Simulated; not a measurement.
# Band gap in an electric field: honeycomb AlN three layers, AA'

Runs of a honeycomb AlN three layers, AA', by PBE; each point is a run of its own.

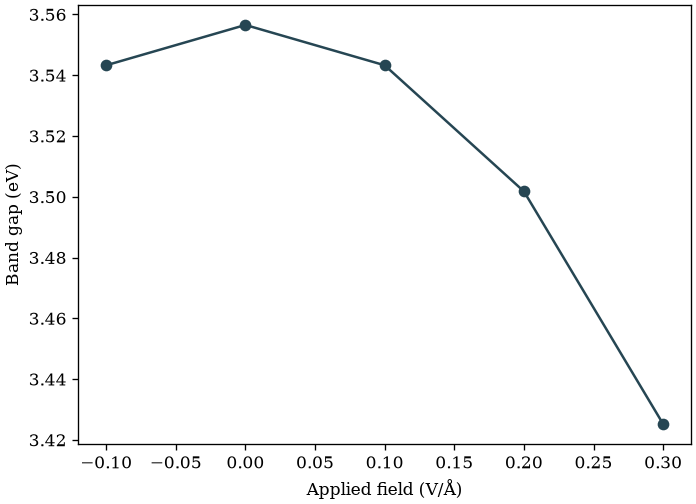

Without a field the gap is 3.56 eV; at 0.3 V/Å it is 3.43 eV.

Values given without a source come from calculations.

Measured cost of this study's runs, whether or not they are used above (PBE-D3(BJ), AlN, 6 atoms, k-mesh 18×18×1, cutoff 420 eV), all on 2 threads of Arm Neoverse N1, shared host:

| run | runs | wall time |
| --- | --- | --- |
| SCF, bands and DOS | 1 | 23 s |
| SCF and bands | 4 | 28 to 42 s each |
